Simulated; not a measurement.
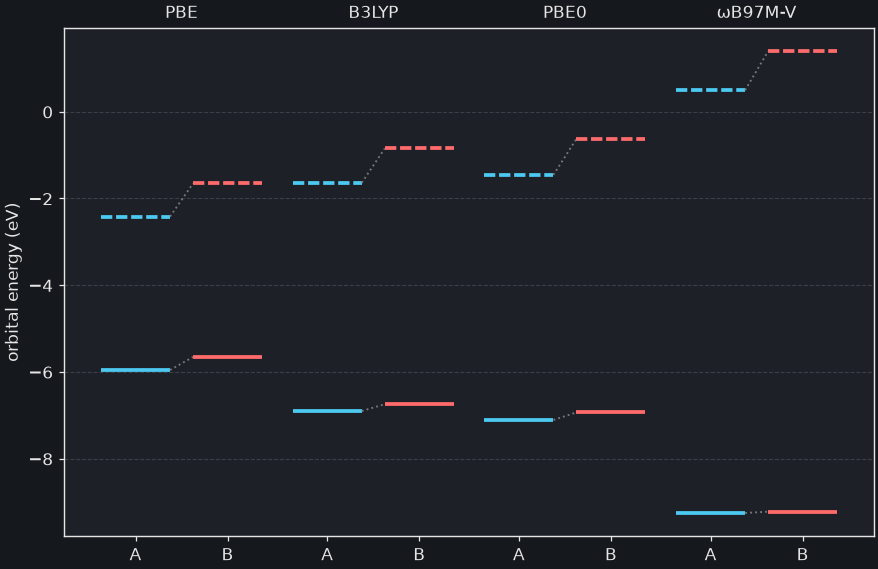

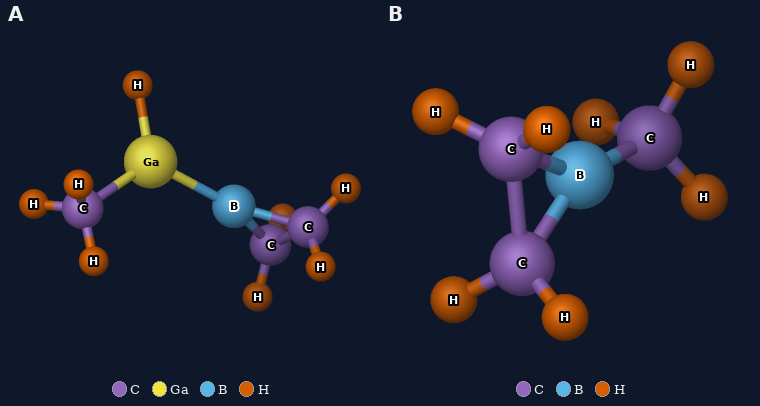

One change: A, C₃H₈BGa (SMILES [CH3][GaH][B]1CC1), becomes B, C₃H₇B (SMILES CB1CC1). CH₄Ga (bound through Ga) on B is replaced by CH₃. HOMO (solid) and LUMO (dashed) computed in def2-TZVPP at PBE0-D4/def2-TZVP geometries, both minima by their frequencies, gas phase. Empty levels above zero depend strongly on the basis.

What does the change do to HOMO and LUMO?

Answer. PBE: the HOMO rises by 0.30 eV, the LUMO rises by 0.76 eV, and the separation goes from 3.54 to 4.00 eV. B3LYP: the HOMO rises by 0.16 eV, the LUMO rises by 0.79 eV, and the separation goes from 5.26 to 5.90 eV. PBE0: the HOMO rises by 0.17 eV, the LUMO rises by 0.83 eV, and the separation goes from 5.65 to 6.31 eV. ωB97M-V: the HOMO rises by 0.03 eV, the LUMO rises by 0.90 eV, and the separation goes from 9.75 to 10.62 eV.

Do the functionals agree on the effect?

Answer. They agree on the direction for both levels; the HOMO shift lies between 0.03 and 0.30 eV and the LUMO shift between 0.76 and 0.90 eV, while the separations themselves differ by up to 6.6 eV between functionals.

Caveats: one conformer of each flexible molecule.
